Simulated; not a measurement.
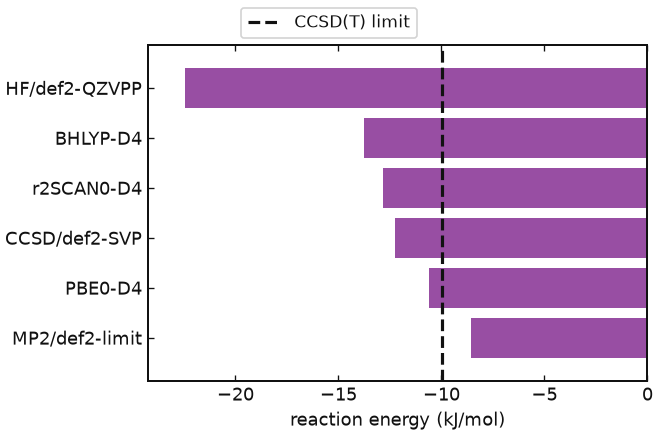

Electronic reaction energy of AlH₃O₃ ([OH][Al]([OH])[OH]) + Si₂H₄OBrF (O[SiH](F)[SiH2]Br) → AlH₂O₂Br ([OH][Al]([OH])[Br]) + Si₂H₅O₂F (O[SiH2][SiH](O)F) (SMILES in brackets) at several levels (functionals in def2-TZVPP unless a basis is named), isolated molecules at PBE0-D4 triple-zeta geometries, minima by their frequencies, no zero-point or thermal terms. The line is frozen-core CCSD(T) at the basis limit (MP2 extrapolated from triple and quadruple zeta, plus CCSD(T) less MP2 in a smaller set). The distance of CCSD/def2-SVP to the limit includes basis error.

### Which level comes closest to the line (CCSD(T) limit), and which misses most?

Closest PBE0-D4 (−10.6 kJ/mol), against −10.0 kJ/mol; farthest HF/def2-QZVPP (−22.5 kJ/mol).

### Give the values.

```csv
level,kJ/mol,less CCSD(T) limit
HF/def2-QZVPP,−22.5,−12.5
BHLYP-D4,−13.8,−3.8
r2SCAN0-D4,−12.8,−2.8
CCSD/def2-SVP,−12.3,−2.3
PBE0-D4,−10.6,−0.6
MP2/def2-limit,−8.5,1.5
CCSD(T) limit,−10.0,0.0
```

Note: no scalar relativity up to krypton; outer-core shells are correlated without core-valence functions, which makes the correlated values less sure; one conformer of each flexible molecule.
